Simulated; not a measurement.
**SbI3 monolayer in a perpendicular field**

Wanted: the out-of-plane response of the SbI3 monolayer. A positive field points along +c.

Method: plane-wave DFT, PBEsol-D3(BJ), built-in PAW, in the first sound run; inputs show where later runs differ.

**1. Set-up**

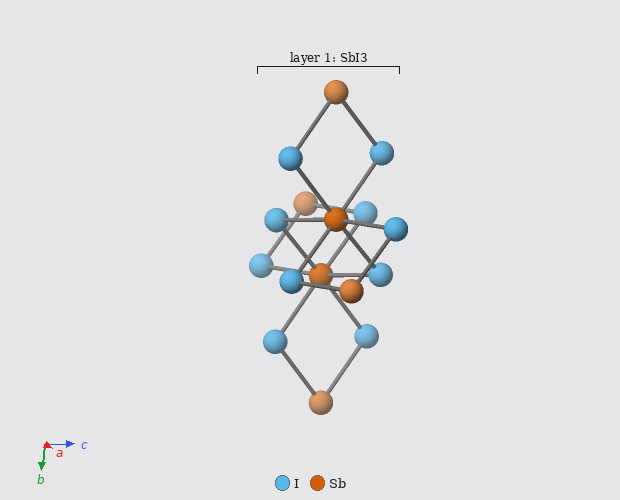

Start, viewed from the side, with the c axis across the page; iodine blue, antimony orange. Some periodic images of atoms are drawn too.

The cell holds 8 atoms: 6 I and 2 Sb. Cell: a = 6.907 Å, b = 6.907 Å, c = 37.249 Å, α = 90.0°, β = 90.0°, γ = 120.0°. Vacuum lies along c.

**2. Relaxation**

The starting cell is a guess, so the in-plane lattice and the atoms are relaxed first, with the slab cut off from its images along the normal.

The input, input.yaml:

```yaml
crystal:
  lattice:
    - [6.90675, 0.0, 0.0]
    - [-3.453375, 5.9814209576, 0.0]
    - [0.0, 0.0, 37.2494780018]
  atoms:
    - { symbol: I, position: [0.64, 0.0, 0.4577245351] }
    - { symbol: I, position: [0.0, 0.64, 0.4577245351] }
    - { symbol: I, position: [0.36, 0.36, 0.4577245351] }
    - { symbol: Sb, position: [0.3333333333, 0.6666666667, 0.5] }
    - { symbol: Sb, position: [0.6666666667, 0.3333333333, 0.5] }
    - { symbol: I, position: [0.36, 0.0, 0.5422754649] }
    - { symbol: I, position: [0.0, 0.36, 0.5422754649] }
    - { symbol: I, position: [0.64, 0.64, 0.5422754649] }
  periodic: [true, true, false]
kpoints:
  mp_grid: { grid: [6, 6, 1] }
hamiltonian:
  xc: pbesol
  dispersion: d3bj
scf:
  occupations: { method: fermi_dirac, width: 0.05 }
  convergence: { dr2_threshold: 1.0e-09 }
relax:
  f_tol: 0.004
  max_steps: 90
  cell: {}
output:
  write_potential: true
  write_density: true
  volumetric_format: npy
```

Command:

```bash
dft run input.yaml --threads 4 --pin off --max-ram 12288MiB --backend cpu --events-out ev --progress --plain --runs-dir out
```

Numbers of over 12 decimals in the logs are rounded to 6 here.

Output:

```text
Warning: relax.cell: scf.convergence.dr2_threshold = 1e-9 eV is looser than the 4.62671727011e-10 eV advised for a relaxation that steers and ends on the stress (1e-10 eV for each atom of the cell: 8, times the square of relax.cell.stress_2d_tol = 0.05 N/m over 13.1 Å (the atoms' height at the walk's start and 5 Å past either face), 3.802e-2 GPa, over a crystal's default 0.05). What an SCF threshold leaves in a stress goes as its square root, and in the free energy as the threshold itself, and one threshold admits the most on a small cell: [figures from the program's tests cut] Set scf.convergence.dr2_threshold to 4.62671727011e-10 eV or tighter. [rest of the remark cut]
Engine: dft, aarch64-unknown-linux-gnu
Pseudopotentials: kind: paw
Pseudopotential: I, paw, valence charge 17, recommended cutoff 420 eV (normal), I.paw
Pseudopotential: Sb, paw, valence charge 15, recommended cutoff 420 eV (normal), Sb.paw
Functional definition: PBEsol
  exchange = pbesol_x
  correlation = pbesol_c
Crystal: 8 atoms, lattice volume = 1538.857 Å³
Basis set: ecut = 420 eV, 30125 PW (Γ), exchange–correlation on 96×96×500 points (8 copies of the dense FFT grid, shifted against one another)
Bands: 80, of which v1, the nominal top of the filled ones, is band 66 counted from 1 (65 counted from 0)
Symmetry: 12 space group operations
Space group: P-31m (ITA 162), of the structure as read, at distance tolerance 1.2e-4 Å
k-points: 7 of 36
Non-local potential: I, projectors of the file, l = 0: 2, l = 1: 2, l = 2: 2, l = 3: 2
Non-local potential: Sb, projectors of the file, l = 0: 2, l = 1: 2, l = 2: 2, l = 3: 2
PAW form: soft (Blöchl's): semilocal exchange-correlation on the pseudo side does not see the compensation charge
PAW frozen core: I, regenerated for the run's functional, and the local potential with it (the file was generated under x = pbe(κ = 0.804, μ = 0.219515), c = pbe(β = 0.066725))
PAW frozen core: Sb, regenerated for the run's functional, and the local potential with it (the file was generated under x = pbe(κ = 0.804, μ = 0.219515), c = pbe(β = 0.066725))
PAW one-centre angular grid: I, 590 points (default); XC on 64 Gauss nodes
PAW one-centre angular grid: Sb, 590 points (default); XC on 64 Gauss nodes
Initial density: superposition of atomic densities (neutral atoms: chi_scale 0, normalization atom), corrected by the library's trained network
Initial wavefunctions: pseudopotential atomic-orbital guess
Functional: x = pbesol(κ = 0.804, μ = 0.123457), c = pbesol(β = 0.046)
SCF iter   1: F=—  HF=-57410.706562 eV  |F-HF|=—  |Δ(HF+E_count)|=         —  Δρ=1.04e-3  dr2=2.74e-2  ethr=1.77e-3  ⟨swp⟩=20.7  Hψ=4140  notcnv=0  defer=9
preconditioner: auto → Resta (q_TF=auto, 1.812 Å⁻¹)  ε∞=1.4  [insulator: Δε(μ)=2.190 eV  Ē_g=10.192 eV  σ=0.050 eV  W_gap=1.00  n_scr=122 (ndim 8)  ℏωp=6.8 eV  f_vac=0.805  D(μ)=0.00/eV (n_scr^D=0)  ε∞_Penn≈1.4  vacuum switching on, ρ_ref=7.5e-3 e/Å³]
SCF iter   2: F=—  HF=-57410.702503 eV  |F-HF|=—  |Δ(HF+E_count)|=   4.06e-3  Δρ=4.42e-4  dr2=3.56e-3  ethr=2.07e-5  ⟨swp⟩=4.4  Hψ=1439  notcnv=0  defer=51
SCF iter   3: F=—  HF=-57410.703028 eV  |F-HF|=—  |Δ(HF+E_count)|=   5.24e-4  Δρ=2.19e-4  dr2=8.30e-4  ethr=2.70e-6  ⟨swp⟩=4.0  Hψ=1277  notcnv=0  defer=51
SCF iter   4: F=—  HF=-57410.703489 eV  |F-HF|=—  |Δ(HF+E_count)|=   4.61e-4  Δρ=7.44e-5  dr2=6.43e-5  ethr=6.29e-7  ⟨swp⟩=3.3  Hψ=924  notcnv=0  defer=51
SCF iter   5: F=—  HF=-57410.703599 eV  |F-HF|=—  |Δ(HF+E_count)|=   1.10e-4  Δρ=1.40e-5  dr2=3.88e-6  ethr=4.87e-8  ⟨swp⟩=3.6  Hψ=1041  notcnv=0  defer=51
SCF iter   6: F=—  HF=-57410.703393 eV  |F-HF|=—  |Δ(HF+E_count)|=   2.05e-4  Δρ=3.60e-6  dr2=2.65e-7  ethr=2.94e-9  ⟨swp⟩=2.7  Hψ=995  notcnv=0  defer=52
SCF iter   7: F=—  HF=-57410.703394 eV  |F-HF|=—  |Δ(HF+E_count)|=   1.14e-6  Δρ=1.51e-6  dr2=3.19e-8  ethr=2.01e-10  ⟨swp⟩=3.0  Hψ=1121  notcnv=0  defer=52
SCF iter   8: F=—  HF=-57410.703395 eV  |F-HF|=—  |Δ(HF+E_count)|=   1.19e-7  Δρ=4.42e-7  dr2=3.08e-9  ethr=2.42e-11  ⟨swp⟩=3.0  Hψ=1139  notcnv=0  defer=52
SCF iter   9: F=-57410.703395 eV  HF=-57410.703395 eV  |F-HF|=4.03e-9  |Δ(HF+E_count)|=   1.22e-8  Δρ=1.07e-7  dr2=3.22e-10  ethr=1.00e-12  ⟨swp⟩=11.6  Hψ=3743  notcnv=0
SCF 1 converged in 9 iterations: F = -57410.703395 eV  dr2 = 3.22e-10
  greatest PAW one-centre occupation: 0.999 electrons in one spin orbital (limit 2), on the I atom at site 5 (counted from 0), in its partial waves of l = 2
relax step   1: F+E_penalty+E_count = -57410.70339463 eV  Δ(F+E_penalty+E_count) = +0.000e0 eV  max|allowed force component| = 2.712e0 eV/Å  Δτ_max = 0.0000 Å  P = +9.532 N/m  Ω = 1538.857 Å³  fix = [c, alpha, beta]  reactions: c +0.000 N/m  (9 SCF iters, accepted)
Crystal: 8 atoms, lattice volume = 1572.062 Å³
Basis set: ecut = 420 eV, 30791 PW (Γ), exchange–correlation on 96×96×500 points (8 copies of the dense FFT grid, shifted against one another)
Initial density: handed on by an earlier stage of this run
Initial wavefunctions: those handed on with the density
iter 1 solved again at ethr=1.82e-4 eV; its pass at ethr=3.10e-3 eV (dr2=2.41e-1 eV) is discarded
SCF iter   1: F=—  HF=-57413.580013 eV  |F-HF|=—  |Δ(HF+E_count)|=         —  Δρ=3.17e-3  dr2=2.27e-1  ethr=1.82e-4  ⟨swp⟩=5.4  Hψ=3440  notcnv=0
preconditioner: auto → Resta (q_TF=auto, 1.805 Å⁻¹)  ε∞=1.5  [insulator: Δε(μ)=2.353 eV  Ē_g=9.715 eV  σ=0.050 eV  W_gap=1.00  n_scr=128 (ndim 8)  ℏωp=6.8 eV  f_vac=0.796  D(μ)=0.00/eV (n_scr^D=0)  ε∞_Penn≈1.5  vacuum switching on, ρ_ref=6.8e-3 e/Å³]
SCF iter   2: F=—  HF=-57413.542111 eV  |F-HF|=—  |Δ(HF+E_count)|=   3.79e-2  Δρ=1.60e-3  dr2=6.40e-2  ethr=1.72e-4  ⟨swp⟩=5.7  Hψ=1116  notcnv=0
SCF iter   3: F=—  HF=-57413.529199 eV  |F-HF|=—  |Δ(HF+E_count)|=   1.29e-2  Δρ=9.79e-4  dr2=6.54e-3  ethr=4.85e-5  ⟨swp⟩=3.9  Hψ=1085  notcnv=0  defer=3
SCF iter   4: F=—  HF=-57413.529399 eV  |F-HF|=—  |Δ(HF+E_count)|=   2.00e-4  Δρ=2.40e-4  dr2=4.88e-4  ethr=4.96e-6  ⟨swp⟩=2.3  Hψ=942  notcnv=0  defer=3
SCF iter   5: F=—  HF=-57413.529380 eV  |F-HF|=—  |Δ(HF+E_count)|=   1.92e-5  Δρ=4.84e-5  dr2=2.41e-5  ethr=3.69e-7  ⟨swp⟩=4.0  Hψ=1228  notcnv=0  defer=3
SCF iter   6: F=—  HF=-57413.529394 eV  |F-HF|=—  |Δ(HF+E_count)|=   1.42e-5  Δρ=1.05e-5  dr2=1.85e-6  ethr=1.83e-8  ⟨swp⟩=4.0  Hψ=1389  notcnv=0  defer=3
SCF iter   7: F=—  HF=-57413.529204 eV  |F-HF|=—  |Δ(HF+E_count)|=   1.90e-4  Δρ=4.16e-6  dr2=1.48e-7  ethr=1.40e-9  ⟨swp⟩=2.9  Hψ=1090  notcnv=0  defer=3
SCF iter   8: F=—  HF=-57413.529204 eV  |F-HF|=—  |Δ(HF+E_count)|=   1.33e-7  Δρ=9.32e-7  dr2=7.95e-9  ethr=1.12e-10  ⟨swp⟩=3.9  Hψ=1306  notcnv=0  defer=3
[...]
relax step   4: F+E_penalty+E_count = -57414.06897941 eV  Δ(F+E_penalty+E_count) = -6.119e-2 eV  max|allowed force component| = 2.424e-2 eV/Å  Δτ_max = 0.0638 Å  P = +0.255 N/m  Ω = 1661.785 Å³  energy of the carried Pulay correction = -4.120e-3 eV  fix = [c, alpha, beta]  reactions: c +0.000 N/m  (8 SCF iters, accepted)
[...]
relax step   5: F+E_penalty+E_count = -57414.07281344 eV  Δ(F+E_penalty+E_count) = -3.834e-3 eV  max|allowed force component| = 1.370e-2 eV/Å  Δτ_max = 0.0085 Å  P = +0.044 N/m  Ω = 1677.996 Å³  energy of the carried Pulay correction = -4.640e-3 eV  fix = [c, alpha, beta]  reactions: c +0.000 N/m  (7 SCF iters, accepted)
[...]
relax step   6: F+E_penalty+E_count = -57414.07330037 eV  Δ(F+E_penalty+E_count) = -4.869e-4 eV  max|allowed force component| = 3.325e-3 eV/Å  Δτ_max = 0.0075 Å  P = +0.031 N/m  Ω = 1684.875 Å³  energy of the carried Pulay correction = -4.859e-3 eV  fix = [c, alpha, beta]  reactions: c +0.000 N/m  (7 SCF iters, accepted)
Basis set: ecut = 420 eV, 32777 PW (Γ), exchange–correlation on 100×100×500 points (8 copies of the dense FFT grid, shifted against one another)
Initial wavefunctions: pseudopotential atomic-orbital guess (no wavefunctions were taken with the density)
iter 1 solved again at ethr=5.37e-7 eV; its pass at ethr=3.10e-3 eV (dr2=7.09e-4 eV) is discarded
SCF iter   1: F=—  HF=-57413.981806 eV  |F-HF|=—  |Δ(HF+E_count)|=         —  Δρ=4.68e-4  dr2=1.20e-4  ethr=5.37e-7  ⟨swp⟩=6.1  Hψ=5711  notcnv=0
preconditioner: auto → Resta (q_TF=auto, 1.785 Å⁻¹)  ε∞=1.5  [insulator: Δε(μ)=2.154 eV  Ē_g=9.294 eV  σ=0.050 eV  W_gap=1.00  n_scr=152 (ndim 8)  ℏωp=6.5 eV  f_vac=0.795  D(μ)=0.00/eV (n_scr^D=0)  ε∞_Penn≈1.5  vacuum switching on, ρ_ref=6.3e-3 e/Å³]
SCF iter   2: F=—  HF=-57414.041867 eV  |F-HF|=—  |Δ(HF+E_count)|=   6.01e-2  Δρ=2.34e-4  dr2=2.64e-5  ethr=9.13e-8  ⟨swp⟩=4.1  Hψ=1048  notcnv=0
SCF iter   3: F=—  HF=-57414.069947 eV  |F-HF|=—  |Δ(HF+E_count)|=   2.81e-2  Δρ=8.38e-5  dr2=8.81e-6  ethr=2.00e-8  ⟨swp⟩=4.4  Hψ=1206  notcnv=0  defer=7
SCF iter   4: F=—  HF=-57414.075710 eV  |F-HF|=—  |Δ(HF+E_count)|=   5.76e-3  Δρ=2.64e-5  dr2=4.23e-6  ethr=6.67e-9  ⟨swp⟩=3.4  Hψ=1062  notcnv=0  defer=11
SCF iter   5: F=—  HF=-57414.076675 eV  |F-HF|=—  |Δ(HF+E_count)|=   9.65e-4  Δρ=4.32e-6  dr2=4.47e-7  ethr=3.20e-9  ⟨swp⟩=3.7  Hψ=867  notcnv=0  defer=12
SCF iter   6: F=—  HF=-57414.076714 eV  |F-HF|=—  |Δ(HF+E_count)|=   3.94e-5  Δρ=7.98e-7  dr2=8.43e-9  ethr=3.39e-10  ⟨swp⟩=3.4  Hψ=1031  notcnv=0  defer=12
iter 7 met the thresholds in force, and the SCF goes on: an eigenvalue changes by 1.27 meV, over its tolerance of 1.03 meV (output.eigenvalues, Limitations)
SCF iter   7: F=-57414.076717 eV  HF=-57414.076717 eV  |F-HF|=2.64e-8  |Δ(HF+E_count)|=   2.39e-6  Δρ=2.24e-7  dr2=9.11e-10  ethr=1.00e-12  ⟨swp⟩=28.0  Hψ=4839  notcnv=0
SCF iter   8: F=-57414.076717 eV  HF=-57414.076717 eV  |F-HF|=1.09e-10  |Δ(HF+E_count)|=   2.71e-8  Δρ=7.09e-8  dr2=9.14e-11  ethr=1.00e-12  ⟨swp⟩=11.1  Hψ=3324  notcnv=0
SCF 7 converged in 8 iterations: F = -57414.076717 eV  dr2 = 9.14e-11
relax step   7: F+E_penalty+E_count = -57414.07671672 eV  Δ(F+E_penalty+E_count) = -3.416e-3 eV  max|allowed force component| = 3.149e-3 eV/Å  Δτ_max = 0.0000 Å  P = +0.021 N/m  Ω = 1684.875 Å³  fix = [c, alpha, beta]  reactions: c +0.000 N/m  stress off target by 2.13e-2 N/m on what of the cell is left free  SCF on the basis re-selected at this cell (its energy is not comparable with the rows above)  (8 SCF iters)
basis re-selected at this cell: Δ(F+E_penalty+E_count) = -3.416e-3 eV, ΔP = -0.010 N/m vs the last step (what re-selecting the basis moved, of the pressure what is left beyond the Pulay correction that the steps carried, after the strain that the cell walked since its last selection, with what the two solves' SCF thresholds leave and, on support functions, any second-order correction that the steps lacked; it is no measure of the basis error at this ecutwfc). The dense FFT grid was sized anew with the basis: this SCF ran on 50×50×250 points, the steps before it on 48×48×250, so part of this shift can come from that change (see relax.cell in the input reference). [rest of the remark cut]
SCF converged after 8 iterations
an eigenvalue changed by more than its tolerance at an iteration that met the thresholds in force, so the SCF went on 1 time: the last check found none over its tolerance
Free energy (F): -57414.076717 eV
Harris-Foulkes:  -57414.076717 eV  (|F-HF|=1.09e-10)
Internal energy: -57414.076717 eV  (E = F + TS)
E sigma→0 (E₀):  -57414.076717 eV
Fermi energy:    -4.836503 eV
--- Per-component energies (eV) ---
  E_band       = -4251.424018
  E_kinetic    = 1547.259493
  E_local      = -274404.780663  (includes V_loc(G=0)·N_el)
  E_nonlocal   = 189.863650
  E_hartree    = 136426.239595
  E_xc         = -1036.104080
  E_vxc        = -960.722972  (∫ρ·V_xc dr)
  E_paw        = -37410.568349  (= ΣΔE_a)
  E_vpaw       = -3475.523481  (= ΣTr[D̂ρ^β])
  E_aug_tail   = 0.000100  (compensation charges beyond the density's cutoff)
  E_ewald      = 117272.555325
  E_disp       = -1.678354  (pairwise vdW)
  E_core_change = 3.136566  (= ΣΔE_core)
  E_smearing   = -0.000000  (= −TS)
  E_closure    = -0.000000  (closes the sum)
  Σ components = -57414.076717   (vs F -57414.076717, Δ=0.00e0)
--- Forces (eV/Å), atoms counted from 1 ---
  atom   1  I     -0.00068665     0.00000000    -0.00314892
  atom   2  I      0.00034332    -0.00059465    -0.00314892
  atom   3  I      0.00034332     0.00059465    -0.00314892
  atom   4  Sb    -0.00000000     0.00000000     0.00000000
  atom   5  Sb     0.00000000    -0.00000000    -0.00000000
  atom   6  I      0.00068665     0.00000000     0.00314892
  atom   7  I     -0.00034332     0.00059465     0.00314892
  atom   8  I     -0.00034332    -0.00059465     0.00314892
  max |Σ_I F_I| component: 3.79e-18 eV/Å
--- 2D stress c σ (N/m, compression-positive) ---
        0.021349       0.000000       0.000000
        0.000000       0.021349       0.000000
        0.000000       0.000000       0.000000
  P = ½ c Tr σ = 0.0213 N/m
--- Band table (eV; the first three rows and the last of 7) ---
  k-point 0: bands = [... 62 lower, -6.4449, -6.4449, -6.3463, -6.3162, -3.8116, -3.5393, -3.5393, -2.8998, ... 10 higher]
  k-point 1: bands = [... 62 lower, -6.5501, -6.4780, -6.2162, -6.0020, -3.6305, -3.5580, -3.4247, -2.9140, ... 10 higher]
  k-point 2: bands = [... 62 lower, -6.7920, -6.6129, -6.2071, -5.9658, -3.6296, -3.3331, -3.1236, -3.0345, ... 10 higher]
  k-point 6: bands = [... 62 lower, -6.5013, -6.5013, -6.4065, -6.4065, -3.4675, -3.4675, -3.2596, -3.0736, ... 10 higher]
  ° read free of the cell's end (the report's vacuum.weakly_bound_levels)
  °? not known for the slab's own: over its row's bound_up_to_ev there, or no deeper under its free states than its continued_xc_part_ev in size
--- Relaxed structure (6 steps of the walk, 6 accepted, 1 SCFs on fresh bases) ---
  F+E_penalty+E_count = -57414.07671672 eV   max|allowed force component| = 3.149e-3 eV/Å   (the final SCF, on the basis selected at the relaxed cell)
  cell:  # Å, volume = 1684.8748 Å³
    - [7.227006, 0, 0]
    - [-3.613503, 6.258771, 0]
    - [0, 0, 37.2494780018]
  atoms:
    - { symbol: I, position: [0.667909, 3.0814478805162153e-19, 0.452316] }
    - { symbol: I, position: [-5.551115123125783e-17, 0.667909, 0.452316] }
    - { symbol: I, position: [0.332091, 0.332091, 0.452316] }
    - { symbol: Sb, position: [0.333333, 0.666667, 0.500000] }
    - { symbol: Sb, position: [0.666667, 0.333333, 0.500000] }
    - { symbol: I, position: [0.332091, 3.081447880516222e-19, 0.547684] }
    - { symbol: I, position: [2.7755575615628914e-17, 0.332091, 0.547684] }
    - { symbol: I, position: [0.667909, 0.667909, 0.547684] }
```

It took 82 s on 4 threads of Arm Neoverse V2, shared host; peak memory 3.4 GiB; 5.4 min of CPU time.

The steps of the relaxation:

```
step  energy less that of the first step (eV)  largest force component (eV/Å)  volume (Å³)
   1                                   0.0000                          2.7120      1538.86
   2                                  -2.8258                          0.8299      1572.06
   3                                  -3.3044                          0.2357      1619.00
   4                                  -3.3656                          0.0242      1661.79
   5                                  -3.3694                          0.0137      1678.00
   6                                  -3.3699                          0.0033      1684.87
  7*                                  -3.3733                          0.0031      1684.87
```

Relaxation steps marked * repeat the geometry before them on a plane-wave basis chosen anew for their cell, so energy and pressure can jump there.

Forces are held to the 12 operations that the run works with; a distortion that breaks them can't arise in this run.

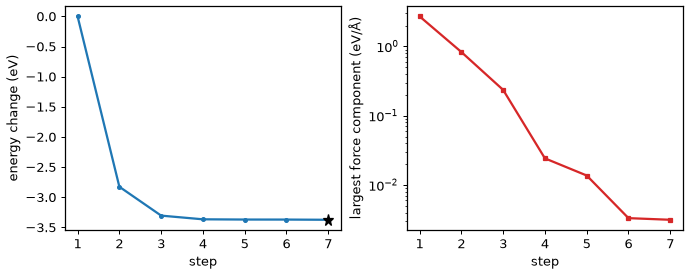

Energy and largest force along the relaxation. Stars mark steps on a basis chosen anew.

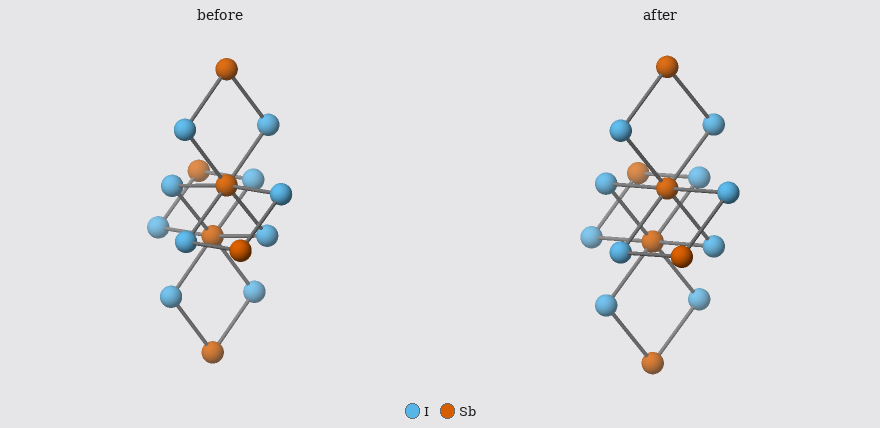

The structure before and after the relaxation, drawn at the same scale.

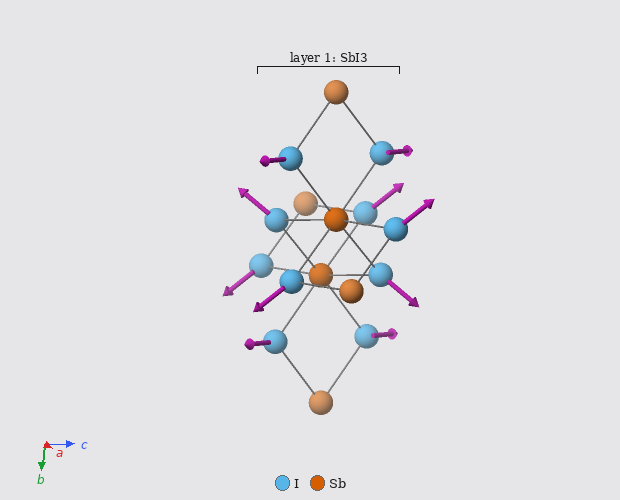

Displacements in the relaxation, exaggerated, measured against the changing cell; the longest in the cell stands for 0.29 Å. Some periodic images of atoms are drawn too.

| cell as run | before | after | change |
| --- | --- | --- | --- |
| a (Å) | 6.907 | 7.227 | +4.6 % |
| b (Å) | 6.907 | 7.227 | +4.6 % |

The atoms that moved most (Å, along periodic axes as changes of fractional coordinates times the final cell, across vacuum about the mean position):

| atom | dx | dy | dz | length |
| --- | --- | --- | --- | --- |
| I8 | 0.101 | 0.175 | 0.201 | 0.285 |
| I6 | -0.202 | 0.000 | 0.201 | 0.285 |
| I7 | 0.101 | -0.175 | 0.201 | 0.285 |
| I1 | 0.202 | 0.000 | -0.201 | 0.285 |
| I2 | -0.101 | 0.175 | -0.201 | 0.285 |
| I3 | -0.101 | -0.175 | -0.201 | 0.285 |

Numbers from this step:

```yaml
gap_on_the_k_mesh: 2.154 eV
```

The lattice constant a goes from 6.907 to 7.227 Å.

(Part 1 of 3 ends here.)

[Logs are printed without paths, hosts, clocks, repeated set-up lines and the standing remarks that a program may print on its own settings, such as how far it seeks lower states.]

[Hosts, paths, dates, database ids (printed as entryN), source tags and the programs' standing remarks are cut or masked in the printed files.]

[Maps of the electrostatic potential energy from the program leave out the sawtooth potential of an applied field or a dipole correction, so their vacuum need not be flat; planar profiles and work functions include it.]
